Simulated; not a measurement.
## The perfect C wire along [111], 74 atoms a period, H-terminated

What gap, if any, does the C wire along [111], 74 atoms a period, H-terminated have, and how does it change with the functional?

Main program and level: unnamed code; DFT PBE, plane waves, PAW; relaxation of a wire's period; PAW set soft_1, in the first sound run; inputs show where later runs differ.

### Step 1. Starting point

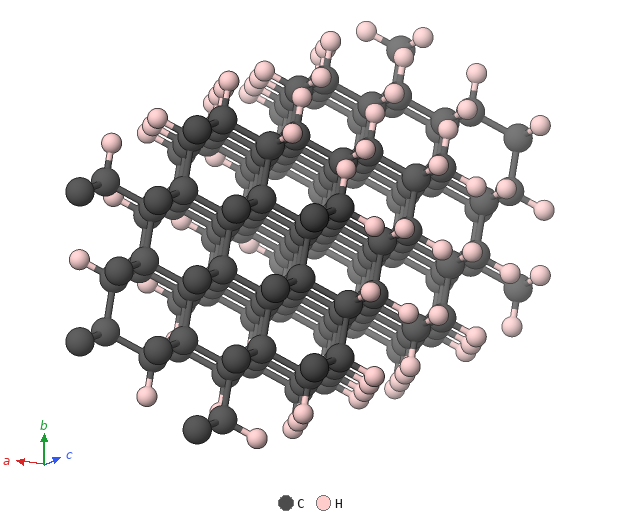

Start, viewed at a slant to the c axis; carbon dark grey, hydrogen pink. 1×1×2 cells are drawn. Some periodic images of atoms are drawn too.

The cell holds 116 atoms: 74 C and 42 H. Its edges and angles: a = 16.202 Å, b = 17.657 Å, c = 6.183 Å, α = 90.0°, β = 90.0°, γ = 90.0°. Vacuum lies along a and b. The structure's axis is c.

### Step 2. Relaxing the period

Band widths follow the bond lengths, so the wire is relaxed first. The atoms and the third cell vector are free; the box across stays fixed as vacuum. A Fermi-Dirac smearing is set since the result may be a metal. The pressure printed is a third of the stress's trace over the whole box, vacuum included; only the stress along the axis is relaxed.

input.yaml reads:

```yaml
crystal:
  lattice:
    - [16.202, 0.0, 0.0]
    - [0.0, 17.657, 0.0]
    - [0.0, 0.0, 6.183421383]
  atoms:
    - { symbol: C, position: [0.266292814, 0.376174646, 0.0] }
    - { symbol: C, position: [0.422098962, 0.376174646, 0.0] }
    - { symbol: C, position: [0.500002036, 0.25236145, 0.0] }
    - { symbol: C, position: [0.500002036, 0.499987842, 0.0] }
    - { symbol: C, position: [0.57790511, 0.376174646, 0.0] }
    - { symbol: C, position: [0.655808184, 0.499987842, 0.0] }
    - { symbol: C, position: [0.733711258, 0.376174646, 0.0] }
    - { symbol: C, position: [0.266292814, 0.376174646, 0.25] }
    - { symbol: C, position: [0.266292814, 0.623801037, 0.25] }
    - { symbol: C, position: [0.344195888, 0.499987842, 0.25] }
    - { symbol: C, position: [0.422098962, 0.376174646, 0.25] }
    - { symbol: C, position: [0.422098962, 0.623801037, 0.25] }
    - { symbol: C, position: [0.500002036, 0.25236145, 0.25] }
    - { symbol: C, position: [0.500002036, 0.747614233, 0.25] }
    - { symbol: C, position: [0.500002036, 0.499987842, 0.25] }
    - { symbol: C, position: [0.57790511, 0.376174646, 0.25] }
    - { symbol: C, position: [0.57790511, 0.623801037, 0.25] }
    - { symbol: C, position: [0.655808184, 0.499987842, 0.25] }
    - { symbol: C, position: [0.733711258, 0.376174646, 0.25] }
    - { symbol: C, position: [0.733711258, 0.623801037, 0.25] }
    - { symbol: H, position: [0.209850636, 0.488618405, 0.272956835] }
    - { symbol: H, position: [0.344195888, 0.275100323, 0.272956835] }
    - { symbol: H, position: [0.365656784, 0.736244797, 0.272956835] }
    - { symbol: H, position: [0.634347288, 0.736244797, 0.272956835] }
    - { symbol: H, position: [0.655808184, 0.275100323, 0.272956835] }
    - { symbol: H, position: [0.790153436, 0.488618405, 0.272956835] }
    - { symbol: H, position: [0.209850636, 0.346273017, 0.310376499] }
    - { symbol: H, position: [0.209850636, 0.593899408, 0.310376499] }
    - { symbol: H, position: [0.266292814, 0.683604295, 0.310376499] }
    - { symbol: H, position: [0.443559858, 0.222459821, 0.310376499] }
[... 80 atom lines left out ...]
    - { symbol: C, position: [0.266292814, 0.623801037, 0.0] }
    - { symbol: C, position: [0.344195888, 0.499987842, 0.0] }
    - { symbol: C, position: [0.422098962, 0.623801037, 0.0] }
    - { symbol: C, position: [0.500002036, 0.747614233, 0.0] }
    - { symbol: C, position: [0.57790511, 0.623801037, 0.0] }
    - { symbol: C, position: [0.733711258, 0.623801037, 0.0] }
kpoints:
  mp_grid: { grid: [1, 1, 13] }
scf:
  occupations: { method: fermi_dirac, width: 0.05 }
hamiltonian:
  xc: pbe
  pseudopotentials: { kind: paw, paw: { folder: soft_1 } }
relax:
  cell: { fix: [a, b, alpha, beta, gamma] }
  max_steps: 45
  f_tol: 0.03
```

Started as:

```
$ dft run input.yaml --threads 16 --pin off --max-ram 61440MiB --backend cuda --events-out ev --progress --plain --runs-dir out --max-vram 78GiB
```

Numbers of over 12 decimals in the logs are rounded to 6 here.

What it wrote:

```text
Engine: dft, aarch64-unknown-linux-gnu
Pseudopotentials: kind: paw
Pseudopotential: C, paw, valence charge 4, recommended cutoff 420 eV (normal), soft_1/C.paw
Pseudopotential: H, paw, valence charge 1, recommended cutoff 420 eV (normal), soft_1/H.paw
Functional definition: PBE
  parameter kappa = 0.804
  parameter beta = 0.066725
  exchange = pbe_x(kappa = kappa, mu = beta*pi^2/3)
  correlation = pbe_c(beta = beta)
[...]
Crystal: 116 atoms, lattice volume = 1768.945 Å³
Basis set: ecut = 420 eV, 34561 PW (Γ), exchange–correlation on 240×240×90 points (8 copies of the dense FFT grid, shifted against one another)
Bands: 285, of which v1, the nominal top of the filled ones, is band 169 counted from 1 (168 counted from 0)
Symmetry: 4 space group operations
Space group: P2/m (ITA 10), of the structure as read, at distance tolerance 1.2e-4 Å
k-points: 7 of 13
Non-local potential: C, projectors of the file, l = 0: 2, l = 1: 2, l = 2: 1
Non-local potential: H, projectors of the file, l = 0: 2, l = 1: 1
PAW form: soft (Blöchl's): semilocal exchange-correlation on the pseudo side does not see the compensation charge
PAW one-centre angular grid: C, 110 points (default); XC on 64 Gauss nodes
PAW one-centre angular grid: H, 110 points (default); XC on 64 Gauss nodes
Initial density: superposition of atomic densities (neutral atoms: chi_scale 0, normalization atom)
Initial wavefunctions: pseudopotential atomic-orbital guess
[...]
Functional: x = pbe(κ = 0.804, μ = 0.219515), c = pbe(β = 0.066725)
SCF iter   1: F=—  HF=-19281.051238 eV  |F-HF|=—  |Δ(HF+E_count)|=         —  Δρ=8.42e-2  dr2=1.30e2  ethr=3.10e-3  ⟨swp⟩=7.1  Hψ=10211  notcnv=0  defer=507
preconditioner: auto → Resta (q_TF=auto, 2.071 Å⁻¹)  ε∞=1.9  [insulator: Δε(μ)=6.292 eV  Ē_g=17.091 eV  σ=0.050 eV  W_gap=1.00  n_scr=248 (ndim 8)  ℏωp=16.2 eV  f_vac=0.557  D(μ)=0.00/eV (n_scr^D=0)  ε∞_Penn≈1.9  vacuum switching on, ρ_ref=2.1e-2 e/Å³]
SCF iter   2: F=—  HF=-19241.672467 eV  |F-HF|=—  |Δ(HF+E_count)|=    3.94e1  Δρ=3.90e-2  dr2=1.84e1  ethr=3.10e-3  ⟨swp⟩=4.1  Hψ=4487  notcnv=0  defer=767
[...]
SCF iter  10: F=-19236.266778 eV  HF=-19236.266778 eV  |F-HF|=2.78e-9  |Δ(HF+E_count)|=   1.63e-8  Δρ=1.06e-6  dr2=1.48e-8  ethr=2.96e-11  ⟨swp⟩=4.4  Hψ=5507  notcnv=0
SCF 1 converged in 10 iterations: F = -19236.266778 eV  dr2 = 1.48e-8
  greatest PAW one-centre occupation: 0.650 electrons in one spin orbital (limit 2), on the C atom at site 19 (counted from 0), in its partial waves of l = 0
relax step   1: F+E_penalty+E_count = -19236.26677823 eV  Δ(F+E_penalty+E_count) = +0.000e0 eV  max|allowed force component| = 8.492e-1 eV/Å  Δτ_max = 0.0000 Å  P = -0.193 GPa  Ω = 1768.945 Å³  fix = [a, b, alpha, beta, gamma]  reactions: a -1.091, b -1.091 GPa; alpha -0.000 GPa/rad  (10 SCF iters, dr2 threshold 1.00e-7 eV, accepted)
[...]
Crystal: 116 atoms, lattice volume = 1799.684 Å³
Basis set: ecut = 420 eV, 35149 PW (Γ), exchange–correlation on 240×240×90 points (8 copies of the dense FFT grid, shifted against one another)
[...]
iter 1 solved again at ethr=3.49e-4 eV; its pass at ethr=3.10e-3 eV (dr2=1.18e0 eV) is discarded
SCF iter   1: F=—  HF=-19237.565051 eV  |F-HF|=—  |Δ(HF+E_count)|=         —  Δρ=1.10e-2  dr2=1.17e0  ethr=3.49e-4  ⟨swp⟩=8.4  Hψ=11070  notcnv=0  defer=4
preconditioner: auto → Resta (q_TF=auto, 2.065 Å⁻¹)  ε∞=2.1  [insulator: Δε(μ)=2.951 eV  Ē_g=15.188 eV  σ=0.050 eV  W_gap=1.00  n_scr=244 (ndim 8)  ℏωp=16.1 eV  f_vac=0.602  D(μ)=0.00/eV (n_scr^D=0)  ε∞_Penn≈2.1  vacuum switching on, ρ_ref=1.7e-2 e/Å³]
SCF iter   2: F=—  HF=-19237.361695 eV  |F-HF|=—  |Δ(HF+E_count)|=   2.03e-1  Δρ=5.04e-3  dr2=1.80e-1  ethr=3.47e-4  ⟨swp⟩=3.1  Hψ=3455  notcnv=0  defer=432
[...]
SCF iter   6: F=-19237.362550 eV  HF=-19237.362547 eV  |F-HF|=2.98e-6  |Δ(HF+E_count)|=   2.20e-5  Δρ=1.95e-5  dr2=6.69e-6  ethr=3.43e-9  ⟨swp⟩=3.1  Hψ=6943  notcnv=0
SCF 2 converged in 6 iterations: F = -19237.362550 eV  dr2 = 6.69e-6
  greatest PAW one-centre occupation: 0.653 electrons in one spin orbital (limit 2), on the C atom at site 19 (counted from 0), in its partial waves of l = 0
relax step   2: F+E_penalty+E_count = -19237.36254982 eV  Δ(F+E_penalty+E_count) = -1.096e0 eV  max|allowed force component| = 4.499e-1 eV/Å  Δτ_max = 0.1148 Å  P = -0.314 GPa  Ω = 1799.684 Å³  energy of the carried Pulay correction = -3.377e-2 eV  fix = [a, b, alpha, beta, gamma]  reactions: a +0.143, b +0.142 GPa; alpha -0.000 GPa/rad  (6 SCF iters, dr2 threshold 1.16e-5 eV, accepted)
[...]
relax step   3: F+E_penalty+E_count = -19237.50903487 eV  Δ(F+E_penalty+E_count) = -1.465e-1 eV  max|allowed force component| = 1.405e-1 eV/Å  Δτ_max = 0.0155 Å  P = -0.128 GPa  Ω = 1790.150 Å³  energy of the carried Pulay correction = -2.336e-2 eV  fix = [a, b, alpha, beta, gamma]  reactions: a -0.181, b -0.181 GPa; alpha -0.000 GPa/rad  (5 SCF iters, dr2 threshold 1.16e-5 eV, accepted)
[...]
relax step   4: F+E_penalty+E_count = -19237.51719976 eV  Δ(F+E_penalty+E_count) = -8.165e-3 eV  max|allowed force component| = 6.663e-2 eV/Å  Δτ_max = 0.0042 Å  P = -0.039 GPa  Ω = 1789.836 Å³  energy of the carried Pulay correction = -2.301e-2 eV  fix = [a, b, alpha, beta, gamma]  reactions: a -0.072, b -0.072 GPa; alpha -0.000 GPa/rad  (5 SCF iters, dr2 threshold 1.23e-6 eV, accepted)
[...]
relax step   5: F+E_penalty+E_count = -19237.51822203 eV  Δ(F+E_penalty+E_count) = -1.022e-3 eV  max|allowed force component| = 5.852e-3 eV/Å  Δτ_max = 0.0025 Å  P = -0.009 GPa  Ω = 1790.045 Å³  energy of the carried Pulay correction = -2.324e-2 eV  fix = [a, b, alpha, beta, gamma]  reactions: a -0.012, b -0.012 GPa; alpha -0.000 GPa/rad  (5 SCF iters, dr2 threshold 2.78e-7 eV, accepted)
[...]
relax step   6: F+E_penalty+E_count = -19237.54498831 eV  Δ(F+E_penalty+E_count) = -2.677e-2 eV  max|allowed force component| = 6.463e-3 eV/Å  Δτ_max = 0.0000 Å  P = +0.016 GPa  Ω = 1790.045 Å³  fix = [a, b, alpha, beta, gamma]  reactions: a +0.001, b +0.000 GPa; alpha -0.000 GPa/rad  stress off target by 4.83e-2 GPa on what of the cell is left free  SCF on the basis re-selected at this cell (its energy is not comparable with the rows above)  (6 SCF iters)
[...]
- { symbol: C, position: [0.656936, 0.583128, 0.581159] }
    - { symbol: C, position: [0.732945, 0.459303, 0.582350] }
    - { symbol: H, position: [0.210587, 0.569757, 0.612827] }
    - { symbol: H, position: [0.289446, 0.695089, 0.612827] }
    - { symbol: H, position: [0.421141, 0.235118, 0.612824] }
    - { symbol: H, position: [0.578859, 0.235118, 0.612824] }
    - { symbol: H, position: [0.710554, 0.695089, 0.612827] }
    - { symbol: H, position: [0.789413, 0.569757, 0.612827] }
    - { symbol: H, position: [0.210587, 0.430219, 0.637173] }
    - { symbol: H, position: [0.289446, 0.304887, 0.637173] }
    - { symbol: H, position: [0.421141, 0.764857, 0.637176] }
    - { symbol: H, position: [0.578859, 0.764857, 0.637176] }
    - { symbol: H, position: [0.710554, 0.304887, 0.637173] }
    - { symbol: H, position: [0.789413, 0.430219, 0.637173] }
    - { symbol: C, position: [0.267055, 0.540673, 0.667650] }
    - { symbol: C, position: [0.345129, 0.664758, 0.667651] }
    - { symbol: C, position: [0.343064, 0.416848, 0.668841] }
    - { symbol: C, position: [0.421926, 0.294533, 0.667649] }
    - { symbol: C, position: [0.421721, 0.541458, 0.665999] }
    - { symbol: C, position: [0.5, 0.417048, 0.665997] }
    - { symbol: C, position: [0.5, 0.666269, 0.668844] }
    - { symbol: C, position: [0.578074, 0.294533, 0.667649] }
    - { symbol: C, position: [0.578279, 0.541458, 0.665999] }
    - { symbol: C, position: [0.654871, 0.664758, 0.667651] }
    - { symbol: C, position: [0.656936, 0.416848, 0.668841] }
    - { symbol: C, position: [0.732945, 0.540673, 0.667650] }
    - { symbol: C, position: [0.266814, 0.542370, 0.912092] }
    - { symbol: C, position: [0.343407, 0.664100, 0.912093] }
    - { symbol: C, position: [0.342485, 0.416540, 0.918099] }
    - { symbol: C, position: [0.423408, 0.293493, 0.912090] }
    - { symbol: C, position: [0.421726, 0.541456, 0.916704] }
    - { symbol: C, position: [0.5, 0.417052, 0.916704] }
    - { symbol: C, position: [0.5, 0.666882, 0.918102] }
    - { symbol: C, position: [0.576592, 0.293493, 0.912090] }
    - { symbol: C, position: [0.578274, 0.541456, 0.916704] }
    - { symbol: C, position: [0.656593, 0.664100, 0.912093] }
    - { symbol: C, position: [0.657515, 0.416540, 0.918099] }
    - { symbol: C, position: [0.733186, 0.542370, 0.912092] }
    - { symbol: H, position: [0.208387, 0.402548, 0.953489] }
    - { symbol: H, position: [0.211190, 0.652991, 0.935330] }
    - { symbol: H, position: [0.262231, 0.316973, 0.953489] }
    - { symbol: H, position: [0.446156, 0.780441, 0.953492] }
    - { symbol: H, position: [0.5, 0.193981, 0.935329] }
    - { symbol: H, position: [0.553844, 0.780441, 0.953492] }
    - { symbol: H, position: [0.737769, 0.316973, 0.953489] }
    - { symbol: H, position: [0.791613, 0.402548, 0.953489] }
    - { symbol: H, position: [0.788810, 0.652991, 0.935330] }
    - { symbol: H, position: [0.209804, 0.514736, 0.966929] }
    - { symbol: H, position: [0.340983, 0.723221, 0.966933] }
    - { symbol: H, position: [0.368821, 0.262007, 0.966929] }
    - { symbol: H, position: [0.631179, 0.262007, 0.966929] }
    - { symbol: H, position: [0.659017, 0.723221, 0.966933] }
    - { symbol: H, position: [0.790196, 0.514736, 0.966929] }
    - { symbol: C, position: [0.266681, 0.623594, -0.00385099] }
    - { symbol: C, position: [0.342997, 0.499770, 0.000298695] }
    - { symbol: C, position: [0.421704, 0.624861, 0.000299998] }
    - { symbol: C, position: [0.5, 0.748508, 0.00988857] }
    - { symbol: C, position: [0.578296, 0.624861, 0.000299998] }
    - { symbol: C, position: [0.733319, 0.623594, -0.00385099] }
```

Elapsed: 13 s, on 1 × NVIDIA GB200 with 16 threads of Arm Neoverse V2, shared host; peak memory 1.4 GiB; 59 s of CPU time.

Step by step:

```csv
step,energy less that of the first step (eV),largest force component (eV/Å),pressure (GPa),volume (Å³)
1,0.0000,0.8492,-0.19,1768.95
2,-1.0958,0.4499,-0.31,1799.68
3,-1.2423,0.1405,-0.13,1790.15
4,-1.2504,0.0666,-0.04,1789.84
5,-1.2514,0.0059,-0.01,1790.05
6,-1.2782,0.0065,0.02,1790.05
```

The run keeps the 4 symmetry operations that it works with, so distortions that break them were not tested.

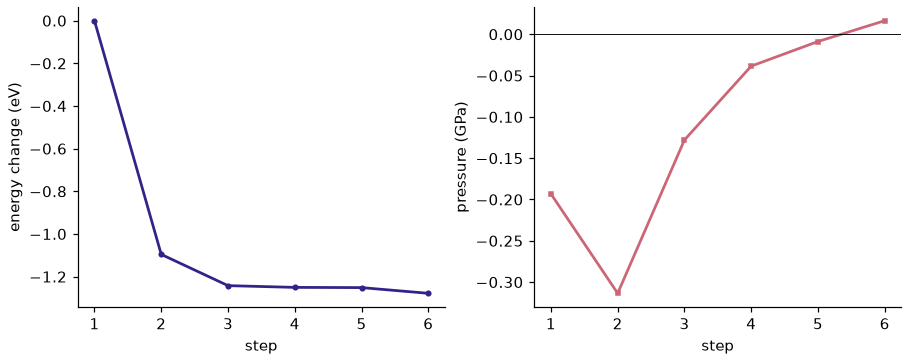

Energy and pressure along the relaxation.

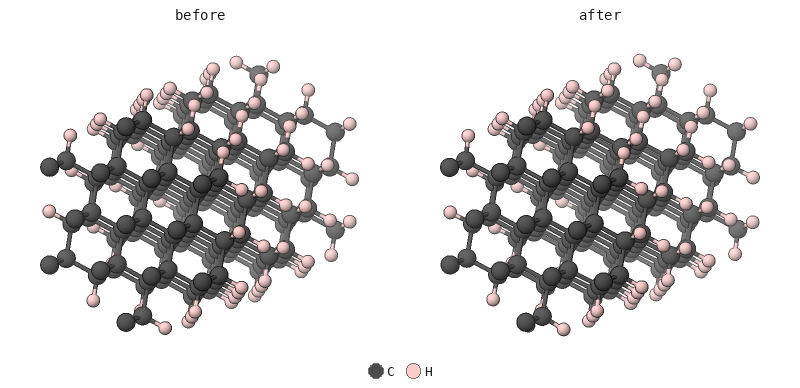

Before and after, at one scale.

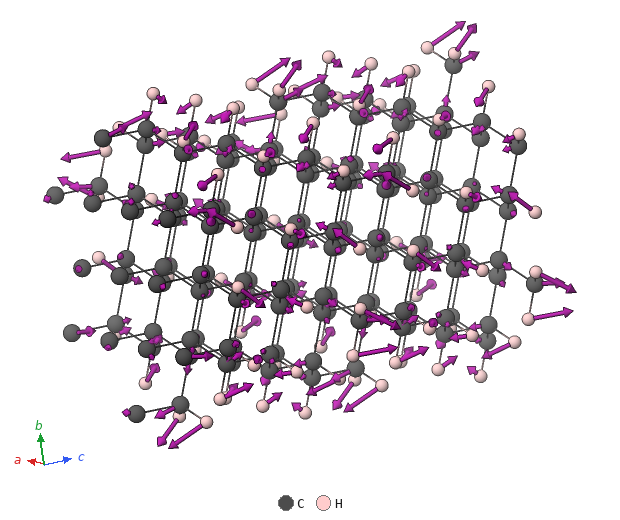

Displacements in the relaxation, exaggerated, measured against the changing cell; the longest in the cell stands for 0.11 Å. 1×1×2 cells are drawn. Some periodic images of atoms are drawn too.

```csv
cell as run,before,after,change
c (Å),6.183,6.257,+1.2 %
```

The atoms that moved most (Å, along periodic axes as changes of fractional coordinates times the final cell, across vacuum about the mean position):

```csv
atom,dx,dy,dz,length
H28,-0.024,0.062,-0.087,0.109
H35,0.024,0.062,-0.087,0.109
H96,-0.024,-0.062,0.087,0.109
H103,0.024,-0.062,0.087,0.109
H99,0.042,0.052,0.087,0.109
H101,-0.042,0.052,0.087,0.109
H30,0.042,-0.052,-0.087,0.109
H32,-0.042,-0.052,-0.087,0.109
```

This step gave:

```yaml
cell_length_along_the_wire: 6.257 Å
```

The cell's length comes to 6.257 Å with spin left out.

(Continued in part 2 of 2.)

[Logs are printed without paths, hosts, clocks, repeated set-up lines and the standing remarks that a program may print on its own settings, such as how far it seeks lower states.]

[Hosts, paths, dates, database ids (printed as entryN), source tags and the programs' standing remarks are cut or masked in the printed files.]
